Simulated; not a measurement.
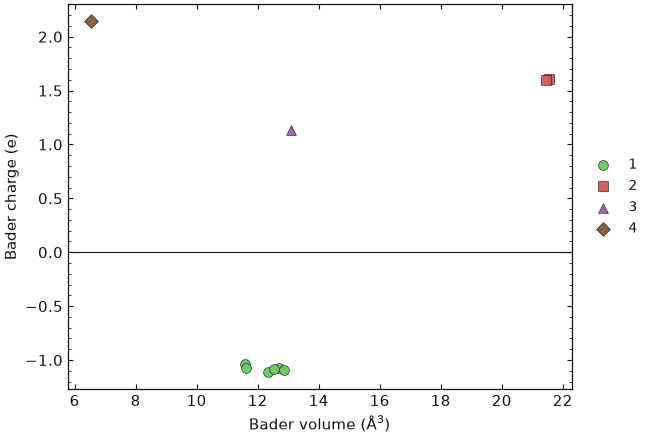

Bader charges of the atoms (positive: electrons lost), against the volumes of their basins.

Structure: Ba₂CrAgO₆, space group P1, 10 atoms in the cell, a cell with substituted atoms.

Level of theory: DFT with r2SCAN, PAW plane waves, Ueff = 2.48 eV on Cr d, spin-polarised, 4×4×4 k mesh.

Q: Which number is which element?

A: 1 is O; 2 is Ba; 3 is Ag; 4 is Cr. The Bader charges are Cr +2.14 e, Ba +1.60 e, Ag +1.13 e and O from −1.11 to −1.04 e.

This magnetic state lies 4 meV an atom above the lowest one found. The structure was built from a prototype or by substitution, so it need not be a known phase. The atoms aren't at rest in this cell (largest force 2.2 eV/Å), so the relaxed material can differ.

Time and hardware: the run behind this (10 atoms in its input) took 2.6 min of wall time on 2 threads (processor not recorded). The program was a development build.
